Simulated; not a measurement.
**Molecular dynamics of Si₂PH₉ (part 1 of 3)**

System: Si₂PH₉.
Method: RKS PBE0/6-31G*.

It belongs to a series of runs on one base structure; here: dynamics from the highest image of the converged band. Figures and captions count atoms from 1; the log counts them from 0 in places.

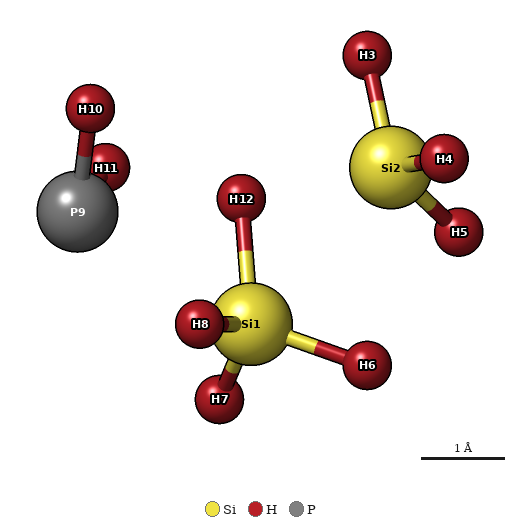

*The starting structure (ball-and-stick view, seen at a tilt; atoms are numbered from 1 in the order of the input).*

Bond lengths as drawn: H–P 1.42 Å and H–Si 1.48 to 1.63 Å.

**The input**
```yaml
crystal:
  periodic: [false, false, false]
  atoms:
    - { symbol: Si, position_ang: [-0.276961, 0.090364, 0.103206] }
    - { symbol: Si, position_ang: [0.097731, -0.150198, 2.67633] }
    - { symbol: H, position_ang: [-0.920091, -0.403607, 3.737981] }
    - { symbol: H, position_ang: [1.08345, -1.259511, 2.629197] }
    - { symbol: H, position_ang: [0.745455, 1.169482, 2.887923] }
    - { symbol: H, position_ang: [1.217127, 0.247328, 0.38482] }
    - { symbol: H, position_ang: [-0.623793, 1.44897, -0.391011] }
    - { symbol: H, position_ang: [-0.283311, -1.14295, -0.728772] }
    - { symbol: P, position_ang: [-2.853001, -0.26619, 0.227572] }
    - { symbol: H, position_ang: [-3.001484, -1.447791, 1.009848] }
    - { symbol: H, position_ang: [-3.278547, 0.597513, 1.27771] }
    - { symbol: H, position_ang: [-1.237174, -0.195509, 1.394195] }
basis:
  gaussian: { orbitals: "6-31G*" }
hamiltonian:
  xc: pbe0
md:
  timestep: 0.5
  n_steps: 200
  ensemble: nve
  temperature: 100.0
  initial_velocities: maxwell_boltzmann
  seed: 9049
```

Run on 1 thread of Arm Neoverse V1, 24 GiB of memory available, shared host.

Command:
```bash
dft run input.yaml --threads 1 --pin off --max-ram 2048MiB --backend cpu --events-out ev --progress --plain --runs-dir out
```

**What the program printed**
```
Engine: dft, aarch64-unknown-linux-gnu
Functional definition: PBE0
  parameter a = 0.25
  parameter kappa = 0.804
  parameter beta = 0.06672455060314922
  exchange = (1 - a)*pbe_x(kappa = kappa, mu = beta*pi^2/3) + a*exact_x
  correlation = pbe_c(beta = beta)
827 factors; integrals over basis functions are off by at most 7.8e-4 eV
mean field evaluation 1: about -25174.2011 eV, gradient 1.3e1 eV
mean field evaluation 2: about -25173.9595 eV, gradient 1.5e1 eV
mean field evaluation 4: about -25174.8206 eV, gradient 6.3e-1 eV
mean field evaluation 8: about -25174.8418 eV, gradient 3.0e-2 eV
mean field -25174.84175401 eV, -925.1583703391 hartree, gradient 6.4e-5 eV, S^2 0.000000; 0 other end points of the search recorded, 0 dependent functions left out
the calculation of the forces begins
reference -25174.84178547 eV, -925.1583714955 hartree; 26, 26 occupied and 49, 49 virtual orbitals, 827 factors
md step     0: t =     0.00 fs  T =   100.0 K  F+E_penalty+E_count = -25174.84175401 eV  E_kin = 0.129260 eV  conserved = -25174.71249401 eV  (24 SCF iters)
these checks for a lower state are left out or cut short: starts, cluster_reference, orbital_swaps, neighbouring_geometries, increment
827 factors; integrals over basis functions are off by at most 7.8e-4 eV
mean field evaluation 16: about -25174.8199 eV, gradient 3.6e-1 eV
mean field -25174.83998288 eV, -925.1583052514 hartree, gradient 2.5e-5 eV, S^2 0.000000; 0 other end points of the search recorded, 0 dependent functions left out
the calculation of the forces begins
reference -25174.84001435 eV, -925.1583064080 hartree; 26, 26 occupied and 49, 49 virtual orbitals, 827 factors
md step     1: t =     0.50 fs  T =    98.6 K  F+E_penalty+E_count = -25174.83998288 eV  E_kin = 0.127506 eV  conserved = -25174.71247676 eV  (23 SCF iters)
[... from here on the SCF iterations and repeated set-up lines of each step are left out, up to the last step ...]
md step     2: t =     1.00 fs  T =    94.7 K  F+E_penalty+E_count = -25174.83477922 eV  E_kin = 0.122349 eV  conserved = -25174.71242974 eV  (23 SCF iters)
md step     3: t =     1.50 fs  T =    88.6 K  F+E_penalty+E_count = -25174.82688517 eV  E_kin = 0.114524 eV  conserved = -25174.71236141 eV  (23 SCF iters)
md step     4: t =     2.00 fs  T =    81.3 K  F+E_penalty+E_count = -25174.81738094 eV  E_kin = 0.105097 eV  conserved = -25174.71228372 eV  (23 SCF iters)
md step     5: t =     2.50 fs  T =    73.7 K  F+E_penalty+E_count = -25174.80749422 eV  E_kin = 0.095284 eV  conserved = -25174.71221032 eV  (23 SCF iters)
md step     6: t =     3.00 fs  T =    66.7 K  F+E_penalty+E_count = -25174.79838735 eV  E_kin = 0.086234 eV  conserved = -25174.71215341 eV  (23 SCF iters)
md step     7: t =     3.50 fs  T =    61.0 K  F+E_penalty+E_count = -25174.79096245 eV  E_kin = 0.078840 eV  conserved = -25174.71212202 eV  (23 SCF iters)
md step     8: t =     4.00 fs  T =    56.9 K  F+E_penalty+E_count = -25174.78571848 eV  E_kin = 0.073598 eV  conserved = -25174.71212016 eV  (23 SCF iters)
md step     9: t =     4.50 fs  T =    54.6 K  F+E_penalty+E_count = -25174.78268798 eV  E_kin = 0.070542 eV  conserved = -25174.71214610 eV  (23 SCF iters)
md step    10: t =     5.00 fs  T =    53.6 K  F+E_penalty+E_count = -25174.78146421 eV  E_kin = 0.069271 eV  conserved = -25174.71219281 eV  (23 SCF iters)
md step    11: t =     5.50 fs  T =    53.4 K  F+E_penalty+E_count = -25174.78131165 eV  E_kin = 0.069062 eV  conserved = -25174.71224951 eV  (23 SCF iters)
md step    12: t =     6.00 fs  T =    53.4 K  F+E_penalty+E_count = -25174.78133591 eV  E_kin = 0.069032 eV  conserved = -25174.71230395 eV  (23 SCF iters)
md step    13: t =     6.50 fs  T =    52.9 K  F+E_penalty+E_count = -25174.78067920 eV  E_kin = 0.068335 eV  conserved = -25174.71234429 eV  (23 SCF iters)
md step    14: t =     7.00 fs  T =    51.3 K  F+E_penalty+E_count = -25174.77870654 eV  E_kin = 0.066345 eV  conserved = -25174.71236126 eV  (24 SCF iters)
md step    15: t =     7.50 fs  T =    48.6 K  F+E_penalty+E_count = -25174.77515078 eV  E_kin = 0.062800 eV  conserved = -25174.71235048 eV  (23 SCF iters)
md step    16: t =     8.00 fs  T =    44.8 K  F+E_penalty+E_count = -25174.77018850 eV  E_kin = 0.057877 eV  conserved = -25174.71231172 eV  (24 SCF iters)
md step    17: t =     8.50 fs  T =    40.4 K  F+E_penalty+E_count = -25174.76443703 eV  E_kin = 0.052186 eV  conserved = -25174.71225122 eV  (24 SCF iters)
md step    18: t =     9.00 fs  T =    36.1 K  F+E_penalty+E_count = -25174.75886046 eV  E_kin = 0.046682 eV  conserved = -25174.71217884 eV  (24 SCF iters)
md step    19: t =     9.50 fs  T =    32.9 K  F+E_penalty+E_count = -25174.75460443 eV  E_kin = 0.042496 eV  conserved = -25174.71210851 eV  (24 SCF iters)
md step    20: t =    10.00 fs  T =    31.5 K  F+E_penalty+E_count = -25174.75278040 eV  E_kin = 0.040726 eV  conserved = -25174.71205401 eV  (26 SCF iters)
md step    21: t =    10.50 fs  T =    32.7 K  F+E_penalty+E_count = -25174.75424964 eV  E_kin = 0.042224 eV  conserved = -25174.71202606 eV  (24 SCF iters)
md step    22: t =    11.00 fs  T =    36.7 K  F+E_penalty+E_count = -25174.75945568 eV  E_kin = 0.047426 eV  conserved = -25174.71202951 eV  (24 SCF iters)
md step    23: t =    11.50 fs  T =    43.5 K  F+E_penalty+E_count = -25174.76834819 eV  E_kin = 0.056286 eV  conserved = -25174.71206226 eV  (23 SCF iters)
md step    24: t =    12.00 fs  T =    52.8 K  F+E_penalty+E_count = -25174.78041579 eV  E_kin = 0.068300 eV  conserved = -25174.71211582 eV  (23 SCF iters)
md step    25: t =    12.50 fs  T =    63.9 K  F+E_penalty+E_count = -25174.79481709 eV  E_kin = 0.082639 eV  conserved = -25174.71217806 eV  (22 SCF iters)
md step    26: t =    13.00 fs  T =    76.1 K  F+E_penalty+E_count = -25174.81057188 eV  E_kin = 0.098336 eV  conserved = -25174.71223558 eV  (23 SCF iters)
md step    27: t =    13.50 fs  T =    88.6 K  F+E_penalty+E_count = -25174.82676875 eV  E_kin = 0.114491 eV  conserved = -25174.71227819 eV  (23 SCF iters)
md step    28: t =    14.00 fs  T =   100.9 K  F+E_penalty+E_count = -25174.84273958 eV  E_kin = 0.130441 eV  conserved = -25174.71229809 eV  (24 SCF iters)
md step    29: t =    14.50 fs  T =   112.9 K  F+E_penalty+E_count = -25174.85818047 eV  E_kin = 0.145887 eV  conserved = -25174.71229322 eV  (24 SCF iters)
md step    30: t =    15.00 fs  T =   124.5 K  F+E_penalty+E_count = -25174.87319446 eV  E_kin = 0.160929 eV  conserved = -25174.71226595 eV  (24 SCF iters)
md step    31: t =    15.50 fs  T =   136.2 K  F+E_penalty+E_count = -25174.88825750 eV  E_kin = 0.176034 eV  conserved = -25174.71222360 eV  (24 SCF iters)
md step    32: t =    16.00 fs  T =   148.5 K  F+E_penalty+E_count = -25174.90410702 eV  E_kin = 0.191929 eV  conserved = -25174.71217787 eV  (24 SCF iters)
md step    33: t =    16.50 fs  T =   162.0 K  F+E_penalty+E_count = -25174.92156332 eV  E_kin = 0.209419 eV  conserved = -25174.71214448 eV  (28 SCF iters)
md step    34: t =    17.00 fs  T =   177.3 K  F+E_penalty+E_count = -25174.94129836 eV  E_kin = 0.229159 eV  conserved = -25174.71213954 eV  (28 SCF iters)
md step    35: t =    17.50 fs  T =   194.5 K  F+E_penalty+E_count = -25174.96358965 eV  E_kin = 0.251412 eV  conserved = -25174.71217788 eV  (28 SCF iters)
md step    36: t =    18.00 fs  T =   213.4 K  F+E_penalty+E_count = -25174.98810332 eV  E_kin = 0.275835 eV  conserved = -25174.71226785 eV  (28 SCF iters)
md step    37: t =    18.50 fs  T =   233.2 K  F+E_penalty+E_count = -25175.01377709 eV  E_kin = 0.301371 eV  conserved = -25174.71240655 eV  (28 SCF iters)
md step    38: t =    19.00 fs  T =   252.4 K  F+E_penalty+E_count = -25175.03887482 eV  E_kin = 0.326300 eV  conserved = -25174.71257450 eV  (28 SCF iters)
md step    39: t =    19.50 fs  T =   269.6 K  F+E_penalty+E_count = -25175.06127705 eV  E_kin = 0.348540 eV  conserved = -25174.71273697 eV  (28 SCF iters)
md step    40: t =    20.00 fs  T =   283.3 K  F+E_penalty+E_count = -25175.07900989 eV  E_kin = 0.366163 eV  conserved = -25174.71284687 eV  (28 SCF iters)
md step    41: t =    20.50 fs  T =   292.5 K  F+E_penalty+E_count = -25175.09094027 eV  E_kin = 0.378083 eV  conserved = -25174.71285773 eV  (25 SCF iters)
md step    42: t =    21.00 fs  T =   297.6 K  F+E_penalty+E_count = -25175.09744274 eV  E_kin = 0.384700 eV  conserved = -25174.71274312 eV  (27 SCF iters)
md step    43: t =    21.50 fs  T =   300.4 K  F+E_penalty+E_count = -25175.10075008 eV  E_kin = 0.388234 eV  conserved = -25174.71251592 eV  (27 SCF iters)
md step    44: t =    22.00 fs  T =   303.6 K  F+E_penalty+E_count = -25175.10470737 eV  E_kin = 0.392470 eV  conserved = -25174.71223729 eV  (22 SCF iters)
md step    45: t =    22.50 fs  T =   310.9 K  F+E_penalty+E_count = -25175.11382625 eV  E_kin = 0.401826 eV  conserved = -25174.71199976 eV  (23 SCF iters)
md step    46: t =    23.00 fs  T =   324.9 K  F+E_penalty+E_count = -25175.13188552 eV  E_kin = 0.419995 eV  conserved = -25174.71189015 eV  (23 SCF iters)
md step    47: t =    23.50 fs  T =   347.1 K  F+E_penalty+E_count = -25175.16063579 eV  E_kin = 0.448688 eV  conserved = -25174.71194800 eV  (22 SCF iters)
md step    48: t =    24.00 fs  T =   376.8 K  F+E_penalty+E_count = -25175.19921134 eV  E_kin = 0.487064 eV  conserved = -25174.71214774 eV  (23 SCF iters)
md step    49: t =    24.50 fs  T =   411.7 K  F+E_penalty+E_count = -25175.24451525 eV  E_kin = 0.532101 eV  conserved = -25174.71241449 eV  (23 SCF iters)
md step    50: t =    25.00 fs  T =   448.5 K  F+E_penalty+E_count = -25175.29234390 eV  E_kin = 0.579681 eV  conserved = -25174.71266313 eV  (23 SCF iters)
md step    51: t =    25.50 fs  T =   484.2 K  F+E_penalty+E_count = -25175.33868962 eV  E_kin = 0.625857 eV  conserved = -25174.71283301 eV  (28 SCF iters)
md step    52: t =    26.00 fs  T =   516.6 K  F+E_penalty+E_count = -25175.38070110 eV  E_kin = 0.667799 eV  conserved = -25174.71290169 eV  (27 SCF iters)
md step    53: t =    26.50 fs  T =   544.8 K  F+E_penalty+E_count = -25175.41707447 eV  E_kin = 0.704194 eV  conserved = -25174.71288026 eV  (28 SCF iters)
md step    54: t =    27.00 fs  T =   568.7 K  F+E_penalty+E_count = -25175.44794024 eV  E_kin = 0.735145 eV  conserved = -25174.71279524 eV  (28 SCF iters)
md step    55: t =    27.50 fs  T =   589.4 K  F+E_penalty+E_count = -25175.47447862 eV  E_kin = 0.761802 eV  conserved = -25174.71267664 eV  (27 SCF iters)
md step    56: t =    28.00 fs  T =   608.0 K  F+E_penalty+E_count = -25175.49847376 eV  E_kin = 0.785927 eV  conserved = -25174.71254650 eV  (28 SCF iters)
md step    57: t =    28.50 fs  T =   626.3 K  F+E_penalty+E_count = -25175.52195507 eV  E_kin = 0.809537 eV  conserved = -25174.71241838 eV  (27 SCF iters)
md step    58: t =    29.00 fs  T =   645.7 K  F+E_penalty+E_count = -25175.54696225 eV  E_kin = 0.834664 eV  conserved = -25174.71229857 eV  (28 SCF iters)
md step    59: t =    29.50 fs  T =   667.8 K  F+E_penalty+E_count = -25175.57541446 eV  E_kin = 0.863224 eV  conserved = -25174.71219071 eV  (28 SCF iters)
md step    60: t =    30.00 fs  T =   693.9 K  F+E_penalty+E_count = -25175.60902626 eV  E_kin = 0.896926 eV  conserved = -25174.71210066 eV  (28 SCF iters)
md step    61: t =    30.50 fs  T =   725.0 K  F+E_penalty+E_count = -25175.64920981 eV  E_kin = 0.937173 eV  conserved = -25174.71203640 eV  (25 SCF iters)
md step    62: t =    31.00 fs  T =   762.0 K  F+E_penalty+E_count = -25175.69693594 eV  E_kin = 0.984925 eV  conserved = -25174.71201095 eV  (27 SCF iters)
md step    63: t =    31.50 fs  T =   805.0 K  F+E_penalty+E_count = -25175.75254129 eV  E_kin = 1.040503 eV  conserved = -25174.71203850 eV  (27 SCF iters)
md step    64: t =    32.00 fs  T =   853.6 K  F+E_penalty+E_count = -25175.81552116 eV  E_kin = 1.103391 eV  conserved = -25174.71213019 eV  (27 SCF iters)
md step    65: t =    32.50 fs  T =   906.8 K  F+E_penalty+E_count = -25175.88437249 eV  E_kin = 1.172083 eV  conserved = -25174.71228972 eV  (27 SCF iters)
md step    66: t =    33.00 fs  T =   962.5 K  F+E_penalty+E_count = -25175.95656921 eV  E_kin = 1.244064 eV  conserved = -25174.71250479 eV  (27 SCF iters)
md step    67: t =    33.50 fs  T =  1018.1 K  F+E_penalty+E_count = -25176.02876725 eV  E_kin = 1.316022 eV  conserved = -25174.71274496 eV  (26 SCF iters)
md step    68: t =    34.00 fs  T =  1071.0 K  F+E_penalty+E_count = -25176.09729022 eV  E_kin = 1.384330 eV  conserved = -25174.71296051 eV  (27 SCF iters)
md step    69: t =    34.50 fs  T =  1118.5 K  F+E_penalty+E_count = -25176.15888698 eV  E_kin = 1.445795 eV  conserved = -25174.71309224 eV  (26 SCF iters)
md step    70: t =    35.00 fs  T =  1159.3 K  F+E_penalty+E_count = -25176.21162264 eV  E_kin = 1.498534 eV  conserved = -25174.71308891 eV  (26 SCF iters)
md step    71: t =    35.50 fs  T =  1193.5 K  F+E_penalty+E_count = -25176.25562953 eV  E_kin = 1.542698 eV  conserved = -25174.71293151 eV  (26 SCF iters)
md step    72: t =    36.00 fs  T =  1222.9 K  F+E_penalty+E_count = -25176.29335892 eV  E_kin = 1.580707 eV  conserved = -25174.71265221 eV  (27 SCF iters)
md step    73: t =    36.50 fs  T =  1250.8 K  F+E_penalty+E_count = -25176.32905999 eV  E_kin = 1.616723 eV  conserved = -25174.71233742 eV  (26 SCF iters)
md step    74: t =    37.00 fs  T =  1280.7 K  F+E_penalty+E_count = -25176.36748754 eV  E_kin = 1.655390 eV  conserved = -25174.71209726 eV  (27 SCF iters)
md step    75: t =    37.50 fs  T =  1315.4 K  F+E_penalty+E_count = -25176.41226974 eV  E_kin = 1.700252 eV  conserved = -25174.71201816 eV  (26 SCF iters)
md step    76: t =    38.00 fs  T =  1355.8 K  F+E_penalty+E_count = -25176.46463452 eV  E_kin = 1.752513 eV  conserved = -25174.71212121 eV  (26 SCF iters)
md step    77: t =    38.50 fs  T =  1400.8 K  F+E_penalty+E_count = -25176.52308605 eV  E_kin = 1.810730 eV  conserved = -25174.71235623 eV  (27 SCF iters)
md step    78: t =    39.00 fs  T =  1447.9 K  F+E_penalty+E_count = -25176.58412659 eV  E_kin = 1.871494 eV  conserved = -25174.71263268 eV  (27 SCF iters)
md step    79: t =    39.50 fs  T =  1493.7 K  F+E_penalty+E_count = -25176.64359107 eV  E_kin = 1.930728 eV  conserved = -25174.71286324 eV  (27 SCF iters)
md step    80: t =    40.00 fs  T =  1535.6 K  F+E_penalty+E_count = -25176.69795512 eV  E_kin = 1.984959 eV  conserved = -25174.71299564 eV  (24 SCF iters)
md step    81: t =    40.50 fs  T =  1572.1 K  F+E_penalty+E_count = -25176.74515044 eV  E_kin = 2.032131 eV  conserved = -25174.71301947 eV  (27 SCF iters)
md step    82: t =    41.00 fs  T =  1602.8 K  F+E_penalty+E_count = -25176.78476924 eV  E_kin = 2.071816 eV  conserved = -25174.71295337 eV  (27 SCF iters)
md step    83: t =    41.50 fs  T =  1628.5 K  F+E_penalty+E_count = -25176.81780837 eV  E_kin = 2.104978 eV  conserved = -25174.71283009 eV  (27 SCF iters)
md step    84: t =    42.00 fs  T =  1650.6 K  F+E_penalty+E_count = -25176.84618812 eV  E_kin = 2.133505 eV  conserved = -25174.71268304 eV  (27 SCF iters)
md step    85: t =    42.50 fs  T =  1670.8 K  F+E_penalty+E_count = -25176.87224897 eV  E_kin = 2.159712 eV  conserved = -25174.71253700 eV  (27 SCF iters)
md step    86: t =    43.00 fs  T =  1691.1 K  F+E_penalty+E_count = -25176.89834517 eV  E_kin = 2.185934 eV  conserved = -25174.71241086 eV  (27 SCF iters)
md step    87: t =    43.50 fs  T =  1713.0 K  F+E_penalty+E_count = -25176.92654973 eV  E_kin = 2.214235 eV  conserved = -25174.71231457 eV  (27 SCF iters)
md step    88: t =    44.00 fs  T =  1737.7 K  F+E_penalty+E_count = -25176.95846978 eV  E_kin = 2.246215 eV  conserved = -25174.71225437 eV  (27 SCF iters)
md step    89: t =    44.50 fs  T =  1766.1 K  F+E_penalty+E_count = -25176.99512808 eV  E_kin = 2.282893 eV  conserved = -25174.71223534 eV  (21 SCF iters)
```

Run time: the PBE0/6-31G* dynamics run behind this (12 atoms in its input) needed 15 min (wall time) on one thread of Arm Neoverse V1. The machine was shared, so the time is rough. The program was a development build.
